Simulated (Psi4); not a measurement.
# CH2BFN− (SMILES N#C[BH2-]F): a chain of runs

We compute a structure relaxation (PBE0/def2-SVP), then vibrational wavenumbers of CH2BFN−. 

The results are computed with Psi4 1.11.

**1. The system as given**

CH2BFN− has 6 atoms, charge -1, and is taken as a singlet. As SMILES, `N#C[BH2-]F`. Geometry: a GFN2-xTB relaxation, a rough one for these elements and not checked as a minimum. The run starts from this shape.

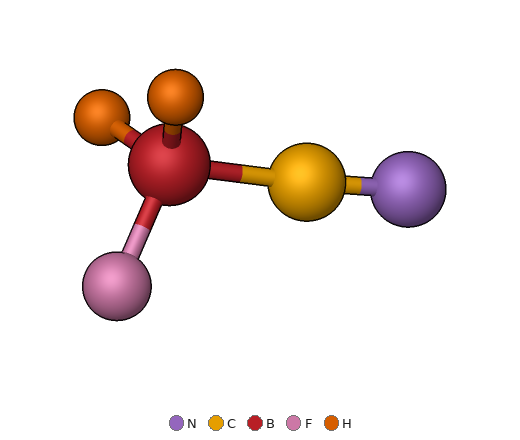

The structure, seen from a chosen angle (nitrogen purple, carbon amber, boron red, fluorine pink, hydrogen orange).

**2. A structure relaxation at PBE0/def2-SVP (density fitting) (run 1)**

Contents of run.py:

```python
import numpy as np
from ase.calculators.psi4 import Psi4
from ase import Atoms
from ase.optimize import BFGS

a = Atoms(['N', 'C', 'B', 'F', 'H', 'H'], positions=[
    [0.722410, -1.937290, 0.820490],
    [0.334710, -0.937190, 0.389970],
    [-0.120860, 0.456860, -0.171960],
    [-1.451330, 0.359680, -0.727330],
    [0.651130, 0.794000, -1.057090],
    [-0.136070, 1.263930, 0.745910],
])
calc = Psi4(atoms=a, method='pbe0', basis='def2-SVP', memory='1600MB', num_threads=1, charge=-1, multiplicity=1, label='calc')
a.calc = calc

opt = BFGS(a)
done = opt.run(fmax=0.02, steps=60)
print('converged:', done)
for s, p in zip(a.symbols, a.positions):
    print(f'{s:2s} {p[0]:12.6f} {p[1]:12.6f} {p[2]:12.6f}')
```

On the command line:

```
$ python run.py
```

calc.dat:

```text
gradient() will perform analytic gradient computation.

   => Loading Basis Set <=

    Name: DEF2-SVP
    Role: ORBITAL
    Keyword: BASIS

         ---------------------------------------------------------
                                   SCF
                              RKS Reference
                        1 Threads,   1525 MiB Core
         ---------------------------------------------------------

  ==> Geometry <==

    Molecular point group: c1
    Full point group: C1

    Geometry (in Angstrom), charge = -1, multiplicity = 1:

       Center              X                  Y                   Z               Mass
    ------------   -----------------  -----------------  -----------------  -----------------
         N            0.985520391723    -1.530205663246     0.829087990413    14.003074004430
         C            0.596847697847    -0.520814500233     0.396319911919    12.000000000000
         B            0.096524595968     0.898435565911    -0.192017412959    11.009305360000
         F           -1.215533380377     0.780388544002    -0.734090791328    18.998403162730
         H            0.927280149810     1.231402963039    -1.061646889002     1.007825032230
         H            0.132464428770     1.705683712367     0.758927395226     1.007825032230

  Running in c1 symmetry.

[... 136 lines left out ...]
   @DF-RKS iter SAD:  -217.46860263814699   -2.17469e+02   0.00000e+00
[... 2 lines left out ...]
   @DF-RKS iter   3:  -218.42195480555407   -1.08783e-01   2.77585e-03 DIIS/ADIIS
[... 2 lines left out ...]
   @DF-RKS iter   6:  -218.43733661544073   -5.41096e-05   1.98715e-05 DIIS
[... 2 lines left out ...]
   @DF-RKS iter   9:  -218.43733757771852   -2.27928e-09   1.58771e-07 DIIS
[... 2 lines left out ...]
  Energy and wave function converged.
[... 35 lines left out ...]
    Nuclear Repulsion Energy =             86.8592721120958231
[... 2 lines left out ...]
    DFT Exchange-Correlation Energy =     -20.8880121732899049
[... 2 lines left out ...]
    Total Energy =                       -218.4373375777803119
[... 16 lines left out ...]
 Dipole Z            :         -0.7606739            0.5894277           -0.1712461
[... 63 lines left out ...]
    Version 7.1.2

   => Composite Functional: PBE0 <=

    PBE0 Hyb-GGA Exchange-Correlation Functional

    Deriv               =              1
    GGA                 =           TRUE
    Meta                =          FALSE

    Exchange Hybrid     =           TRUE
    MP2 Hybrid          =          FALSE

   => Exchange Functionals <=

    0.7500   Perdew, Burke & Ernzerhof

   => Exact (HF) Exchange <=

    0.2500               HF

   => Correlation Functionals <=

    1.0000   Perdew, Burke & Ernzerhof

   => LibXC Density Thresholds  <==

    XC_HYB_GGA_XC_PBEH:  1.00E-15

   => Molecular Quadrature <=

    Radial Scheme          =       TREUTLER
    Pruning Scheme         =           NONE
    Nuclear Scheme         =       TREUTLER

    Blocking Scheme        =         OCTREE
    BS radius alpha        =              1
    Pruning alpha          =              1
    Radial Points          =             75
    Spherical Points       =            302
    Total Points           =         130463
    Total Blocks           =           1048
    Max Points             =            256
    Max Functions          =             65
    Weights Tolerance      =       1.00E-15

  -Total Gradient:
     Atom            X                  Y                   Z
    ------   -----------------  -----------------  -----------------
       1       -0.000170570944     0.000080706826    -0.000097403357
       2        0.000051865964    -0.000013863913     0.000035997594
       3       -0.000123435895    -0.000142275743    -0.000019436802
       4       -0.000007502530     0.000111217644    -0.000032197059
       5        0.000119815422     0.000107735285    -0.000044720148
       6        0.000074513244     0.000124488823     0.000063754679

	total time  =          1 seconds =       0.02 minutes
```

On the terminal:

```text
Step     Time          Energy          fmax
BFGS:    0 18:31:02    -5943.927984        1.424841
BFGS:    1 18:31:08    -5943.951184        2.073476
BFGS:    2 18:31:14    -5943.970313        0.785933
BFGS:    3 18:31:19    -5943.980687        0.265514
BFGS:    4 18:31:24    -5943.982148        0.084284
BFGS:    5 18:31:29    -5943.982489        0.037577
BFGS:    6 18:31:35    -5943.982547        0.031238
BFGS:    7 18:31:40    -5943.982647        0.029088
BFGS:    8 18:31:46    -5943.982695        0.020546
BFGS:    9 18:31:51    -5943.982715        0.010920
converged: True
N      0.731810    -1.958372     0.829896
C      0.343138    -0.948981     0.397128
B     -0.157185     0.470270    -0.191209
F     -1.469243     0.352223    -0.733282
H      0.673570     0.803237    -1.060839
H     -0.121246     1.277518     0.759736
```

Run time: 59 s. Hardware: 1 thread of AMD EPYC 7R43 (Zen 3), shared host; peak memory 0.57 GiB.

Step by step:

```csv
step,energy from the first frame kept (eV),largest force (eV/Å)
0,0.0000,1.4248
1,-0.0232,2.0735
2,-0.0423,0.7859
3,-0.0527,0.2655
4,-0.0542,0.0843
5,-0.0545,0.0376
6,-0.0546,0.0312
7,-0.0547,0.0291
8,-0.0547,0.0205
9,-0.0547,0.0109
```

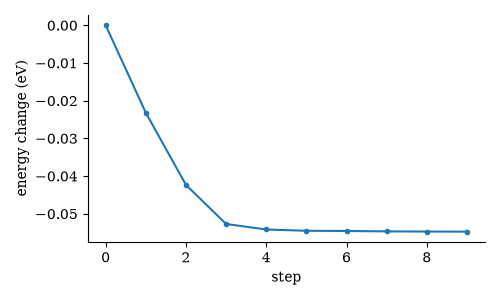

Energy along the run.

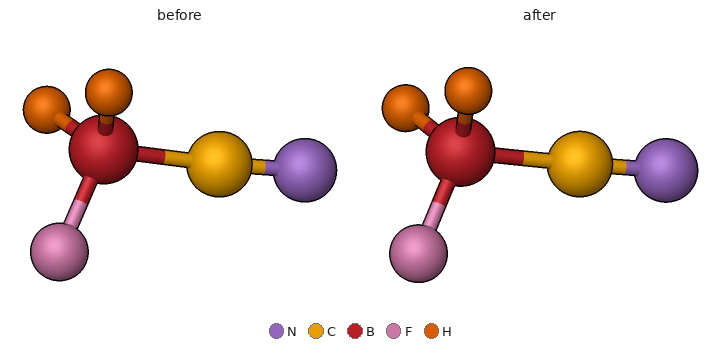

Before and after, at one scale.

After the run. Bond lengths: N1–C2 1.165 Å, C2–B3 1.616 Å, B3–F4 1.425 Å, B3–H5 1.248 Å, B3–H6 1.248 Å. Angles: N1–C2–B3 178.4°, C2–B3–F4 110.5°, C2–B3–H5 106.4°, C2–B3–H6 106.4°, F4–B3–H5 111.7°, F4–B3–H6 111.7°, H5–B3–H6 109.8°.

**3. The harmonic vibrations at PBE0/def2-SVP (density fitting) (run 2)**

Contents of run_ase.py:

```python
import numpy as np
from ase.calculators.psi4 import Psi4
from ase import Atoms
from ase.vibrations import Vibrations

a = Atoms(['N', 'C', 'B', 'F', 'H', 'H'], positions=[
    [0.739909, -1.951345, 0.831572],
    [0.351236, -0.941954, 0.398804],
    [-0.149087, 0.477296, -0.189533],
    [-1.461145, 0.359249, -0.731607],
    [0.681669, 0.810264, -1.059163],
    [-0.113147, 1.284545, 0.761411],
])
calc = Psi4(atoms=a, method='pbe0', basis='def2-SVP', memory='1600MB', num_threads=1, charge=-1, multiplicity=1, label='psi4-calc', reference='rks')
a.calc = calc

vib = Vibrations(a, delta=0.02)
vib.run()
vib.summary()
```

On the command line:

```
$ python run_ase.py
```

psi4-calc.dat, shortened:

```text
[...]
  Running in c1 symmetry.
[...]
   @DF-RKS iter   3:  -218.42182502638991   -1.09784e-01   2.77846e-03 ADIIS/DIIS
[...]
   @DF-RKS iter   9:  -218.43724934628369   -2.25339e-09   1.61027e-07 DIIS
[...]
  -Total Gradient:
     Atom            X                  Y                   Z
    ------   -----------------  -----------------  -----------------
       1       -0.000182581894     0.000066556359    -0.000140041033
       2        0.000086535424     0.000153231795     0.000270652499
       3       -0.000090454982    -0.002418395041    -0.004010169350
       4       -0.000454174548    -0.000199560393    -0.000336275935
       5        0.000279435428    -0.000267665094    -0.000427051008
       6        0.000303338253     0.002934894207     0.004559183213
[...]
```

The script printed:

```text
---------------------
  #    meV     cm^-1
---------------------
  0    1.5i     12.1i
  1    1.1i      9.0i
  2    0.7i      5.4i
  3    0.4i      2.9i
  4    0.3i      2.2i
  5    1.4      11.6
  6   24.5     197.5
  7   40.0     322.9
  8   63.2     509.5
  9   91.2     735.9
 10  108.5     874.9
 11  121.1     976.4
 12  124.9    1007.2
 13  141.3    1139.6
 14  151.5    1221.6
 15  286.7    2312.7
 16  287.2    2316.2
 17  287.3    2317.6
---------------------
Zero-point energy: 0.864 eV
```

Wall time 3.6 min (1 thread of AMD EPYC 7R43 (Zen 3), shared host); peak memory 1 GiB.

**4. Results**

```
                                     quantity          value
run 1, PBE0/def2-SVP: total energy at the end  -218.43734 Eh
            run 1, PBE0/def2-SVP: HOMO energy       -2.21 eV
            run 1, PBE0/def2-SVP: LUMO energy        6.26 eV
          run 1, PBE0/def2-SVP: HOMO–LUMO gap        8.47 eV
```

In words: The optimisation (run 1, PBE0/def2-SVP) took 9 steps and changed the energy by -0.055 eV.
